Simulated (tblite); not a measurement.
**C6H3B (SMILES C#CB(C#C)C#C): IPEA1-xTB**

Aim: the vertical ionisation energy of C6H3B at IPEA1-xTB, from 2 runs. 

Program for the calculation: tblite 0.8.0.

18 further runs of the same task are left out: 18 set aside as unsound or not needed.

### Step 1. The system as given

C6H3B: 10 atoms, total charge 0, spin state singlet. As SMILES, `C#CB(C#C)C#C`. The shape is that of a PBE0-D4/def2-TZVP optimisation.

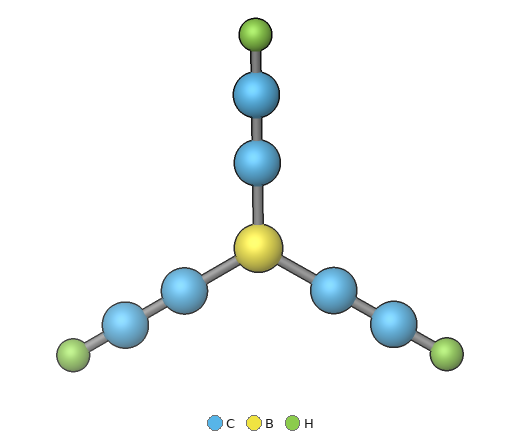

The structure, seen from a chosen angle (carbon blue, boron yellow, hydrogen green).

### Step 2. Energy and forces at IPEA1-xTB

Input file job.py:

```python
import json
import numpy as np
from tblite.interface import Calculator

symbols = ["C", "C", "B", "C", "C", "C", "C", "H", "H", "H"]
numbers = np.array([6, 6, 5, 6, 6, 6, 6, 1, 1, 1])
positions = np.array([  # bohr
    [0.243397, -4.918390, 1.515938],
    [0.141540, -2.741048, 0.843574],
    [0.014929, -0.010205, 0.000189],
    [-2.416582, 1.467750, 0.296498],
    [-4.354874, 2.647128, 0.532903],
    [2.320584, 1.243062, -1.139127],
    [4.159098, 2.242538, -2.047140],
    [0.332970, -6.840809, 2.109879],
    [-6.066210, 3.688178, 0.741718],
    [5.782373, 3.125040, -2.848762],
])

calculator = Calculator("IPEA1-xTB", numbers, positions, charge=0, uhf=0)
calculator.set("accuracy", 0.1)
calculator.add("spin-polarization", 1.0)
res = calculator.singlepoint()

print(f"Energy: {res.get('energy'):.8f} Eh")
eps = np.atleast_2d(res.get("orbital-energies")) * 27.211386
occ = np.atleast_2d(res.get("orbital-occupations"))
filled = occ.sum(axis=0) if eps.shape[0] == 1 else occ[0]
homo = np.nonzero(filled > 0.5)[0].max()
print("  MO   occupation   energy/eV")
for i in range(max(0, homo - 4), min(eps.shape[1], homo + 5)):
    print(f"{i + 1:4d} {filled[i]:10.4f} {eps[0, i]:12.4f}")
mu = res.get("dipole") * 2.541746
print(f"dipole: {np.linalg.norm(mu):.4f} D, components " + " ".join(f"{c:.4f}" for c in mu))
q = res.get("charges")
g = res.get("gradient")
print("atom     charge      dE/dx        dE/dy        dE/dz   (Eh/bohr)")
for i, s in enumerate(symbols):
    print(f"{s:<2}{i + 1:<3} {q[i]:9.4f} {g[i, 0]:12.7f} {g[i, 1]:12.7f} {g[i, 2]:12.7f}")
print(f"gradient norm {np.linalg.norm(g):.6f} Eh/bohr")
out = {k: np.asarray(res.get(k)).tolist() for k in ("energy", "gradient", "charges", "dipole", "orbital-energies", "orbital-occupations")}
out.update(symbols=symbols, positions=(positions * 0.529177210903).tolist())
json.dump(out, open("results.json", "w"))
```

Run with:

```
python job.py
```

The log of the run:

```text
------------------------------------------------------------
  cycle        total energy    energy error   density error
------------------------------------------------------------
      1     -17.36373671466  -1.7951003E+01   4.5955613E-01
      2     -17.39245109651  -2.8714382E-02   2.8017243E-01
      3     -17.24293546986   1.4951563E-01   1.2687604E-01
      4     -17.35078562462  -1.0785015E-01   6.7199648E-02
      5     -17.40271188261  -5.1926258E-02   2.2722246E-03
      6     -17.40272784382  -1.5961215E-05   6.0984047E-04
      7     -17.40272796807  -1.2424297E-07   3.3112495E-04
      8     -17.40272803152  -6.3457584E-08   1.1750254E-04
      9     -17.40272817768  -1.4615337E-07   1.5643877E-06
     10     -17.40272817770  -2.5334401E-11   2.1107462E-07
------------------------------------------------------------

 total:                                   0.030 sec
Energy: -17.40272818 Eh
  MO   occupation   energy/eV
  11     1.0000     -12.7943
  12     1.0000     -12.7942
  13     1.0000     -12.6152
  14     1.0000     -12.6148
  15     1.0000     -12.5836
  16     0.0000      -8.5901
  17     0.0000      -5.5454
  18     0.0000      -4.9424
  19     0.0000      -4.9416
dipole: 0.0014 D, components 0.0008 0.0010 0.0006
atom     charge      dE/dx        dE/dy        dE/dz   (Eh/bohr)
C 1     -0.0329   -0.0006696    0.0145524   -0.0045031
C 2     -0.0394    0.0000476   -0.0010546    0.0003298
B 3     -0.0441   -0.0000141    0.0000172   -0.0000014
C 4     -0.0393   -0.0007980    0.0004791    0.0000951
C 5     -0.0329    0.0127899   -0.0077741   -0.0015608
C 6     -0.0393    0.0008116    0.0004379   -0.0004019
C 7     -0.0329   -0.0122139   -0.0066410    0.0060309
H 8      0.0870    0.0004259   -0.0091552    0.0028330
H 9      0.0870   -0.0081071    0.0049353    0.0009909
H 10     0.0870    0.0077276    0.0042029   -0.0038126
gradient norm 0.031092 Eh/bohr
```

Wall time 0.39 s (1 thread of Intel Xeon at 2.50GHz (Skylake/Cascade Lake), shared host).

### Step 3. The doublet cation, same level

Input file molecule.xyz:

```xyz
10

C      0.128800    -2.602700     0.802200
C      0.074900    -1.450500     0.446400
B      0.007900    -0.005400     0.000100
C     -1.278800     0.776700     0.156900
C     -2.304500     1.400800     0.282000
C      1.228000     0.657800    -0.602800
C      2.200900     1.186700    -1.083300
H      0.176200    -3.620000     1.116500
H     -3.210100     1.951700     0.392500
H      3.059900     1.653700    -1.507500
```

Input file run.py:

```python
"""IPEA1-xTB energy and gradient with ASE"""
import json
import numpy as np
from ase.io import read
from tblite.ase import TBLite
from ase.units import Debye

molecule = read("molecule.xyz")
start = molecule.get_positions()

molecule.calc = TBLite(
    method="IPEA1-xTB",
    charge=1,
    multiplicity=2,
    accuracy=0.1,
    spin_polarization=1.0,
)
print(f"Potential energy: {molecule.get_potential_energy():.6f} eV")
print(f"Dipole: {np.linalg.norm(molecule.get_dipole_moment()) / Debye:.4f} D")
for a, q in zip(molecule, molecule.get_charges()):
    print(f"{a.symbol}{a.index + 1} {q:+.4f}")
print("Forces (eV/angstrom):")
for a, F in zip(molecule, molecule.get_forces()):
    print(f"{a.symbol:<2} {F[0]:11.6f} {F[1]:11.6f} {F[2]:11.6f}")
json.dump(dict(energy=molecule.get_potential_energy(), forces=molecule.get_forces().tolist(), dipole=molecule.get_dipole_moment().tolist(), charges=molecule.get_charges().tolist(),
               symbols=molecule.get_chemical_symbols(), start=start.tolist(), final=molecule.positions.tolist()), open("results.json", "w"))
```

Run with:

```
python run.py
```

The log of the run:

```text
------------------------------------------------------------
  cycle        total energy    energy error   density error
------------------------------------------------------------
      1     -16.80328769980  -1.7390554E+01   4.2705379E-01
      2     -16.79497495036   8.3127494E-03   2.6576504E-01
      3     -15.98568526830   8.0928968E-01   2.7599928E-01
      4     -16.76263372431  -7.7694846E-01   9.4724403E-02
      5     -16.73467550842   2.7958216E-02   1.1133951E-01
      6     -16.74425797310  -9.5824647E-03   1.0511699E-01
      7     -16.80635707034  -6.2099097E-02   6.8902930E-02
      8     -16.82888348802  -2.2526418E-02   4.6905264E-02
      9     -16.84362822162  -1.4744734E-02   2.0653208E-02
     10     -16.83982947456   3.7987471E-03   2.9281744E-02
     11     -16.84661023519  -6.7807606E-03   7.7280208E-03
     12     -16.84635159644   2.5863875E-04   9.6285396E-03
     13     -16.84660095838  -2.4936194E-04   7.8437341E-03
     14     -16.84709940062  -4.9844223E-04   1.3102071E-03
     15     -16.84711314533  -1.3744717E-05   3.0982066E-04
     16     -16.84711264731   4.9802187E-07   3.9479848E-04
     17     -16.84711390244  -1.2551291E-06   8.0216868E-05
     18     -16.84711391852  -1.6080094E-08   6.7279110E-05
     19     -16.84711394077  -2.2254525E-08   4.3199972E-05
     20     -16.84711395570  -1.4930233E-08   8.5320473E-06
     21     -16.84711395608  -3.7208991E-10   5.2992977E-06
     22     -16.84711395631  -2.3464608E-10   4.9739297E-07
------------------------------------------------------------

 total:                                   0.059 sec
Potential energy: -458.433321 eV
Dipole: 0.0471 D
C1 +0.0837
C2 +0.0563
B3 +0.0471
C4 +0.0564
C5 +0.0837
C6 +0.0564
C7 +0.0837
H8 +0.1776
H9 +0.1776
H10 +0.1776
Forces (eV/angstrom):
C     0.093902   -1.984244    0.612672
C    -0.068741    1.517521   -0.469482
B    -0.002916   -0.001872    0.001496
C     1.345063   -0.816222   -0.164513
C    -1.757927    1.070589    0.214034
C    -1.276071   -0.694085    0.630498
C     1.670522    0.907677   -0.824800
H    -0.013990    0.278446   -0.085932
H     0.245236   -0.150241   -0.029755
H    -0.235079   -0.127569    0.115782
```

It took 1.6 s on 1 thread of Intel Xeon at 2.50GHz (Skylake/Cascade Lake), shared host; peak memory 0.091 GiB.

### Step 4. What came out

Level: IPEA1-xTB.

| quantity | value |
| --- | --- |
| singlet C6H3B: total energy | -17.40273 Eh |
| singlet C6H3B: dipole moment | 0.00 D |
| singlet C6H3B: HOMO energy | -12.58 eV |
| singlet C6H3B: LUMO energy | -8.59 eV |
| singlet C6H3B: HOMO–LUMO gap | 3.99 eV |
| singlet C6H3B: largest force on an atom | 0.784 eV/Å |
| doublet cation: total energy | -16.84711 Eh |
| doublet cation: largest force on an atom | 2.079 eV/Å |
| vertical ionisation energy (to the doublet cation) | 15.119 eV |

**Reading.** Removing an electron at fixed nuclei costs 15.12 eV (349 kcal/mol). The largest force (singlet C6H3B) is 0.78 eV/Å: the shape isn't a stationary point for this species at this level. No empirical shift is applied, and without it xTB methods put this difference several eV too high. Mulliken charges (singlet C6H3B) run from -0.04 on B3 to +0.09 on H9. Mulliken charges (doublet cation) run from +0.05 on B3 to +0.18 on H10.
